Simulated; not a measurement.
**Run report: SrCl$_{2}$, single-point calculation**

The run: single-point calculation of SrCl$_{2}$ (3 atoms in the cell). Method and program: DFT, PBEsol, plane waves, PAW, no spin polarisation.

The structure was built on a prototype by a generator. The geometry comes from this level: r2scan-rvv10. It belongs to a series of runs on one base structure; here: scf.n_extra_bands = 24.

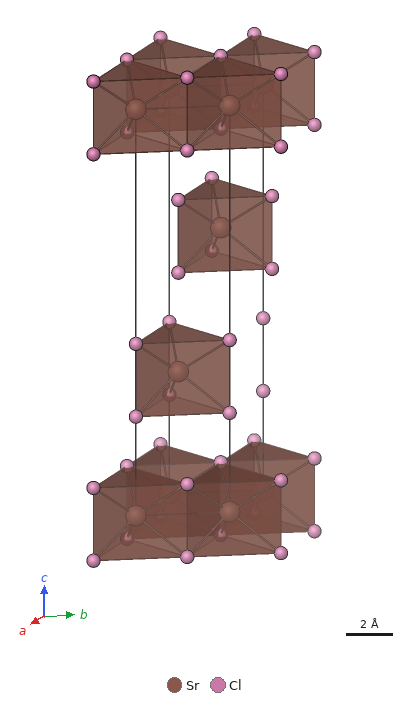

**Figure 1.** The input geometry (polyhedral view of the cell 3 times as large as that of the calculation, set on its symmetry axes, seen slightly off an axis; polyhedra are completed across the faces of the cell). An atom can appear more than once, as a periodic image.

### Input file
```yaml
crystal:
  lattice:
    - [2.0857437711, 1.2042047277, 6.1350482906]
    - [-2.0857437711, 1.2042047277, 6.1350482906]
    - [0.0, -2.4084094554, 6.1350482906]
  atoms:
    - { symbol: Sr, position: [0.0002014277, 0.0002014277, 0.0002014277] }
    - { symbol: Cl, position: [0.4227725669, 0.4227725669, 0.4227725669] }
    - { symbol: Cl, position: [0.2436926721, 0.2436926721, 0.2436926721] }
kpoints:
  mp_grid: { grid: [6, 6, 6] }
hamiltonian:
  xc: pbesol
scf:
  occupations: { method: fixed }
  n_extra_bands: 24
output:
  forces: true
  stress: true
  eigenvalues: true
```

Machine: 4 threads of Arm Neoverse V2, 112 GiB of memory available, shared host.

Command:
```bash
dft run input.yaml --threads 4 --pin off --max-ram 3686MiB --backend cpu --events-out ev --progress --plain --runs-dir out
```

### Output
```
basis.fft_grid_basis auto: the FFT boxes are laid along the combinations [[1, 0, -1], [0, 1, -1], [0, 0, 1]] of the cell's own vectors, 4.171, 4.171 and 6.591 Å long. The dense box has 30×30×45 points. Along the cell's own vectors, as sized, it would have 45×45×45, 2.25 times as many. Of the 6 symmetry operations that the crystal satisfies within crystal.symmetry.tolerance (time reversal apart; of a slab, those that keep its plane) the dense box along the cell's own vectors carries 6, and the one as laid loses 4 of those. basis.fft_grid_basis: typed keeps the cell's own vectors: state it where this run's energies or levels are differenced outside the engine with another run's, or held beside a run that keeps those vectors.
scf.n_extra_bands = 24 over 12 filled bands (N_el = 24.0): the run solves 36 bands
Engine: dft, aarch64-unknown-linux-gnu
Pseudopotentials: kind: paw
Pseudopotential: Sr, paw, valence charge 10, recommended cutoff 420 eV (normal), Sr.paw
Pseudopotential: Cl, paw, valence charge 7, recommended cutoff 420 eV (normal), Cl.paw
Functional definition: PBEsol
  exchange = pbesol_x
  correlation = pbesol_c
Crystal: 3 atoms, lattice volume = 92.455 Å³
Basis set: ecut = 420 eV, 1779 PW (Γ), FFT grids on a1−a3, a2−a3, a3, exchange–correlation on 60×60×90 points (8 copies of the dense FFT grid, shifted against one another)
Bands: 36, of which v1, the nominal top of the filled ones, is band 12 counted from 1 (11 counted from 0)
Symmetry: 6 space group operations
Space group: R3m (ITA 160), of the structure as read, at distance tolerance 4.5e-5 Å
k-points: 32 of 216 (time reversal used)
Non-local potential: Sr, projectors of the file, l = 0: 3, l = 1: 2, l = 2: 2
Non-local potential: Cl, projectors of the file, l = 0: 2, l = 1: 2, l = 2: 2
PAW form: soft (Blöchl's): semilocal exchange-correlation on the pseudo side does not see the compensation charge
PAW frozen core: Sr, regenerated for the run's functional, and the local potential with it (the file was generated under x = pbe(κ = 0.804, μ = 0.2195149727645171), c = pbe(β = 0.06672455060314922))
PAW frozen core: Cl, regenerated for the run's functional, and the local potential with it (the file was generated under x = pbe(κ = 0.804, μ = 0.2195149727645171), c = pbe(β = 0.06672455060314922))
PAW one-centre angular grid: Sr, 110 points (default); XC on 64 Gauss nodes
PAW one-centre angular grid: Cl, 110 points (default); XC on 64 Gauss nodes
Initial density: superposition of atomic densities (neutral atoms: chi_scale 0, normalization atom), corrected by the library's trained network
Initial wavefunctions: pseudopotential atomic-orbital guess
Functional: x = pbesol(κ = 0.804, μ = 0.12345679012345678), c = pbesol(β = 0.046)
SCF iter   1: F=—  HF=-5620.705656 eV  |F-HF|=—  |Δ(HF+E_count)|=         —  Δρ=3.84e-3  dr2=2.66e-2  ethr=1.77e-3  ⟨swp⟩=7.1  Hψ=5023  notcnv=0  defer=684
preconditioner: auto → none  [insulator: Δε(μ)=4.064 eV  Ē_g=20.347 eV  n_scr=16 (ndim 8)  ℏωp=18.1 eV  f_vac=0.078  ε∞_Penn≈1.8]
SCF iter   2: F=—  HF=-5620.700697 eV  |F-HF|=—  |Δ(HF+E_count)|=   4.96e-3  Δρ=1.60e-3  dr2=3.80e-3  ethr=1.11e-4  ⟨swp⟩=2.7  Hψ=1703  notcnv=0  defer=701
SCF iter   3: F=—  HF=-5620.699693 eV  |F-HF|=—  |Δ(HF+E_count)|=   1.00e-3  Δρ=5.97e-4  dr2=2.08e-4  ethr=1.58e-5  ⟨swp⟩=2.3  Hψ=865  notcnv=0  defer=704
SCF iter   4: F=—  HF=-5620.699772 eV  |F-HF|=—  |Δ(HF+E_count)|=   7.87e-5  Δρ=1.94e-4  dr2=2.48e-5  ethr=8.67e-7  ⟨swp⟩=2.4  Hψ=919  notcnv=0  defer=704
SCF iter   5: F=—  HF=-5620.699782 eV  |F-HF|=—  |Δ(HF+E_count)|=   9.75e-6  Δρ=3.14e-5  dr2=5.08e-7  ethr=1.03e-7  ⟨swp⟩=2.0  Hψ=812  notcnv=0  defer=585
SCF iter   6: F=-5620.699783 eV  HF=-5620.699783 eV  |F-HF|=2.74e-8  |Δ(HF+E_count)|=   9.56e-7  Δρ=5.20e-6  dr2=1.50e-8  ethr=4.17e-10  ⟨swp⟩=15.4  Hψ=10148  notcnv=0
SCF 1 converged in 6 iterations: F = -5620.699783 eV  dr2 = 1.50e-8
  greatest PAW one-centre occupation: 0.987 electrons in one spin orbital (limit 2), on the Sr atom at site 0 (counted from 0), in its partial waves of l = 0
```

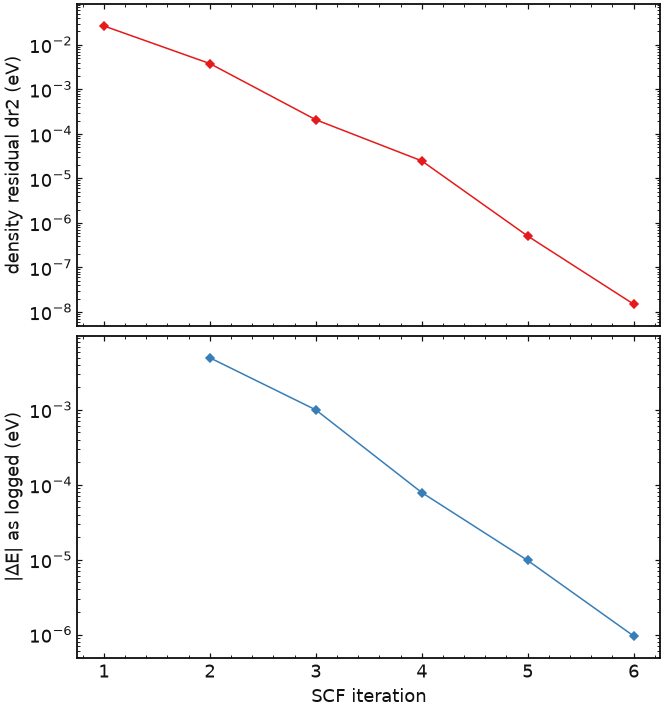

**Figure 2.** Convergence of the self-consistent field: density residual dr2 and size of the energy change against the SCF iteration. The residual falls at every step.

```
SCF converged after 6 iterations
Free energy (F): -5620.699783 eV
Harris-Foulkes:  -5620.699783 eV  (|F-HF|=2.74e-8)
Internal energy: -5620.699783 eV  (E = F + TS)
E sigma→0 (E₀):  -5620.699783 eV
Fermi energy:    2.419377 eV
--- Per-component energies (eV) ---
  E_band       = -168.589790
  E_kinetic    = 567.068962
  E_local      = -1304.005220  (includes V_loc(G=0)·N_el)
  E_nonlocal   = 261.191364
  E_hartree    = 374.122717
  E_xc         = -384.067351
  E_vxc        = -404.817162  (∫ρ·V_xc dr)
  E_paw        = -3928.105655  (= ΣΔE_a)
  E_vpaw       = -36.273296  (= ΣTr[D̂ρ^β])
  E_aug_tail   = 0.000186  (compensation charges beyond the density's cutoff)
  E_ewald      = -1207.195998
  E_core_change = 0.291212  (= ΣΔE_core)
  E_smearing   = -0.000000  (= −TS)
  E_closure    = 0.000000  (closes the sum)
  Σ components = -5620.699783   (vs F -5620.699783, Δ=0.00e0)
--- Forces (eV/Å), atoms counted from 1 ---
  atom   1  Sr    -0.00000000    -0.00000000    -0.00065334
  atom   2  Cl    -0.00000000     0.00000000    -0.16967703
  atom   3  Cl    -0.00000000    -0.00000000     0.17039942
  max |Σ_I F_I| component: 6.91e-5 eV/Å
--- Stress (GPa, compression-positive) ---
       -0.412370       0.000000      -0.000000
        0.000000      -0.412370      -0.000000
       -0.000000      -0.000000      -0.486807
  P = ⅓ Tr σ = -0.4372 GPa (-4.372 kbar)
--- Band table (eV; the first three rows and the last of 32) ---
  k-point 0: bands = ["-30.7474", "-13.0140", "-12.7434", "-12.7434", "-10.8926", "-10.0398", "-0.3179", "1.2065", "1.2065", "1.3272", "1.3272", "2.4194", "6.5769", "8.5701", "8.8310", "8.8310", "9.3375", "9.3375", "10.1845", "12.6765", "13.7643", "13.7643", "15.3987", "15.6093", "15.6093", "17.1228", "17.1648", "17.1648", "18.9916", "19.2832", "19.2832", "20.8874", "22.6705", "22.6705", "22.9704", "24.0519"]
  k-point 1: bands = ["-30.7432", "-12.9602", "-12.8867", "-12.7587", "-10.7352", "-10.1167", "-0.1587", "0.8496", "1.2030", "1.2275", "1.2722", "2.3166", "7.1086", "8.1291", "9.0404", "9.1057", "9.3440", "9.6601", "11.1537", "12.8175", "13.5360", "14.0871", "14.5018", "15.0553", "16.0065", "16.3737", "17.7519", "18.0001", "18.5567", "18.6283", "20.2632", "21.0076", "21.9258", "22.2167", "22.7345", "23.3785"]
  k-point 2: bands = ["-30.7348", "-13.1255", "-12.8432", "-12.7892", "-10.4668", "-10.2782", "0.0537", "0.3856", "1.0160", "1.0393", "1.3532", "2.1426", "6.9466", "8.9775", "9.3741", "9.8604", "10.0035", "10.2878", "11.6194", "12.5858", "13.3586", "14.3597", "14.5590", "14.8871", "15.5024", "15.8491", "16.9610", "17.8866", "18.2955", "19.2367", "20.3436", "21.1892", "21.7324", "21.8972", "22.3013", "22.7745"]
  k-point 31: bands = ["-30.7474", "-13.0358", "-12.7434", "-12.7434", "-10.7089", "-10.2246", "0.4107", "1.0730", "1.0730", "1.3609", "1.4816", "1.4816", "7.3739", "8.1978", "8.6976", "8.6976", "9.2729", "9.4302", "9.4302", "13.3625", "13.3625", "14.7919", "15.2957", "16.3425", "16.3425", "17.1694", "17.1694", "17.8253", "18.2719", "19.1557", "19.5202", "19.5202", "21.8170", "21.8170", "22.3471", "23.8631"]
```

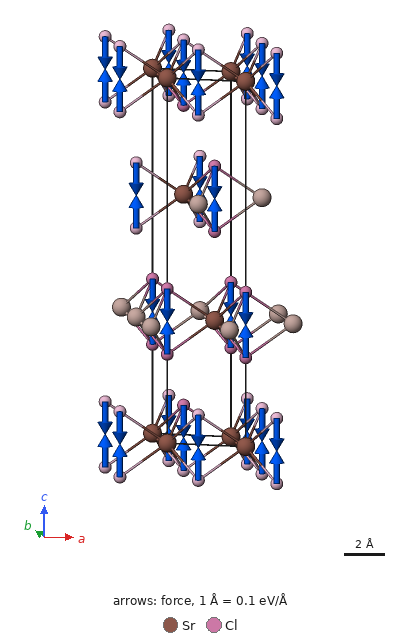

**Figure 3.** Forces on the atoms as blue arrows (ball-and-stick view of the cell 3 times as large as that of the calculation, set on its symmetry axes, seen slightly off an axis; neighbours outside the cell are drawn fainter). The largest act on Cl2, Cl3 (0.17 eV/Å). Atoms are counted from 1 in the order of the input and aren't labelled in the picture. The geometry is not a stationary point of this energy.

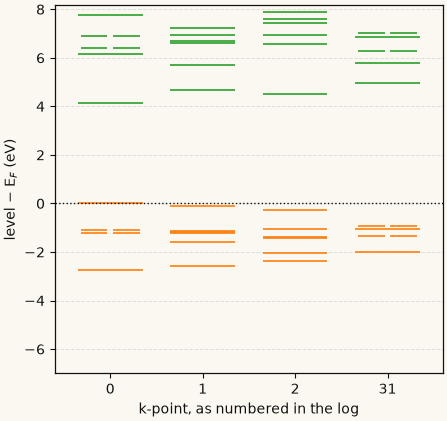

**Figure 4.** Kohn–Sham levels near the Fermi level (dotted) at the few k-points that the log prints; levels within 0.02 eV of each other stand side by side. Among these points the highest filled and lowest empty levels are 4.16 eV apart, which is the gap on the mesh.

### Results in brief

| quantity | value |
| --- | --- |
| outcome | converged |
| space group (tolerance 0.01 Å) | R3m (160) |
| electrons treated | 24 |
| free energy | −5620.6998 eV |
| Fermi energy | 2.419 eV |
| gap on the k-point mesh | 4.16 eV |
| pressure | −0.44 GPa |
| largest force (length of the vector) | 0.170 eV/Å |
| wall time | 1.9 s (CPU time 7 s) |
| peak memory | 0.44 GiB |

### Notes

Settings chosen away from the usual ones: scf.n_extra_bands = 24.
